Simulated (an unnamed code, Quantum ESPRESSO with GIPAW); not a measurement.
# ¹⁷O NMR of K₂SiO₃ glass, atom by atom

The model of silicate glass has 24 atoms (K₈Si₄O₁₂). It was melted and quenched by classical molecular dynamics and then relaxed with PBE. Each point is one O atom, with its shielding from a GIPAW calculation (PBE, Quantum ESPRESSO) and its coupling from the field gradient by the unnamed code.

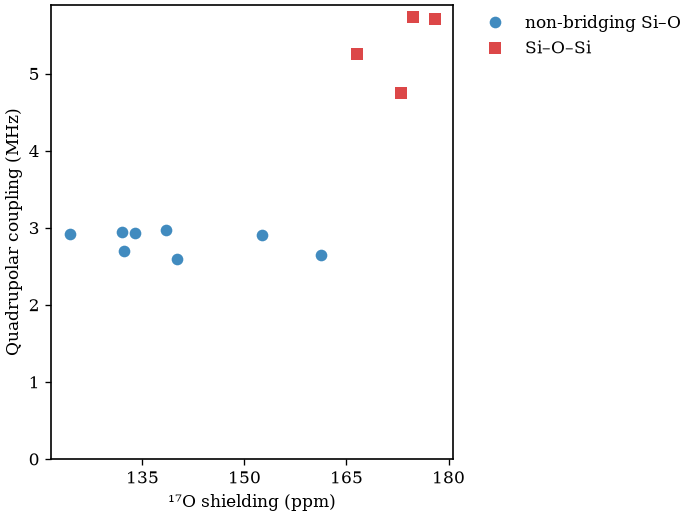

Oxygens bound to one Si and not bridging average 139.3 ppm and oxygens in Si–O–Si bridges 173.1 ppm. The two don't overlap on this axis. The coupling parts them too: 5.4 MHz on average for the second, 2.8 MHz for the first. Computed so, ¹⁷O couplings come out about 10 to 20 % above those measured in silica. With so few atoms and so fast a quench the model tells how the surroundings show in the spectrum, not how common each is in a real glass.

Measured cost of this study's runs, whether or not they are used above (PBE, K2SiO3, 24 atoms, k-mesh 2×2×2), on shared hosts:

| program | run | cutoff | hardware | wall time |
| --- | --- | --- | --- | --- |
| unnamed code | cell relaxation | 420 eV | 4 threads of Arm Neoverse V1 | 5.6 min |
| unnamed code | SCF and fields at the nuclei | 420 eV | 4 threads of Arm Neoverse V1 | 11 s |

Each time is that of one step. Some steps read the files of earlier runs, which need not all be listed here.

[This study's Quantum ESPRESSO runs used a patched development version (8.0dev).]
